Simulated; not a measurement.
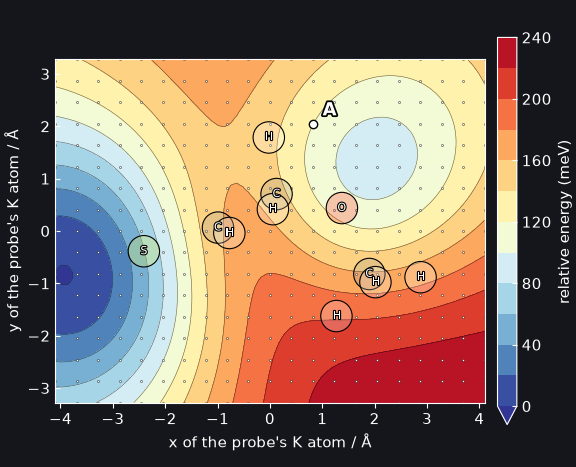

C₃H₆OS (SMILES COCC=S) with the probe K+. The probe is moved over a plane parallel to the molecule's main plane, 4.59 Å above it. First axis: x of the probe's K atom. Second axis: y of the probe's K atom. Nothing is relaxed (molecule and probe rigid). The grid has 21 × 17 points. All energies are given in meV relative to the lowest grid point. Method: RHF/def2-SVP.

The picture shows filled contours, dots at the grid points, labelled circles for the molecule's atoms, projected on the plane, the point A. Between grid points the surface is interpolated.

**Which way does the force act at A, and how strong is it?**

A, at x of the probe's K atom = 0.82 Å, y of the probe's K atom = 2.05 Å, is not a stationary point. The computed force is 0.036 eV/Å in the plane, pointing down and right in the picture (components 0.032 and −0.017 eV/Å).

The run behind this (12 atoms in its input) took 40 min (wall time) on one thread of Arm Neoverse N1. The host was shared, and the program was a development build.
